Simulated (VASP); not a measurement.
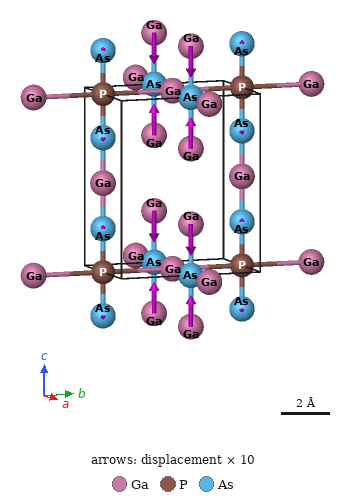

This is a relaxation of crystalline Ga$_{4}$As$_{3}$P (a generated structure, set up in Pmmm). The starting structure is drawn; purple arrows show the displacements (the part carried along by the change of the cell is left out), 10 times their true length.

Style: ball-and-stick. Shown: the cell of the calculation, slightly off an axis.

The run lets cell and atoms move.

All numbers below come from Kohn-Sham DFT of a periodic cell, PBE, VASP PAW PBE potentials, recommended in VASP.

Input file:
```
SYSTEM = Ga4As3P
PREC = Normal
ENCUT = 520
EDIFF = 1E-4
ISMEAR = 0
SIGMA = 0.15
LREAL = .False.
LASPH = .True.
NELM = 60
ALGO = Fast
ISIF = 3
LWAVE = .False.
LCHARG = .False.
GGA = PE
IBRION = 2
NSW = 24
EDIFFG = -0.08
```

Launched with:
```bash
cat potpaw_PBE.64/Ga_d/POTCAR potpaw_PBE.64/P/POTCAR potpaw_PBE.64/As/POTCAR > POTCAR
mpirun -np 1 vasp_std > vasp.out
```

Question: Which element moves most?

Answer: Gallium: up to 0.13 Å, against 0.02 Å for arsenic.

Question: What happened in the run?

Answer: Over 18 geometry steps the energy falls by 1292 meV per atom. The largest force component goes from 4.7 to 0.047 eV/Å. Pressure: 27.54 GPa at the start and 0.00 GPa at the end. The largest moves relative to the cell, 0.13 Å, are those of Ga atoms. By element the largest moves are Ga 0.13 Å, As 0.02 Å. P stays in place. Cell: a 4.434 → 4.721 Å (+6.5 %), b 6.175 → 4.689 Å (−24.1 %), c 7.491 → 9.922 Å (+32.4 %). Volume +7.1 %. Among the contacts that change: Ga–P 3.087 → 2.344 Å, As–P 1.833 → 2.443 Å, As–Ga 1.913 → 2.518 Å, As–Ga 2.154 → 2.719 Å. The space group stays Pmmm (No. 47).

Cost: the PBE cell relaxation behind this (8 atoms in its input) took 6.4 min on one MPI rank of Intel Xeon 6975P-C (Granite Rapids). The host was shared with other jobs, which can slow a run.
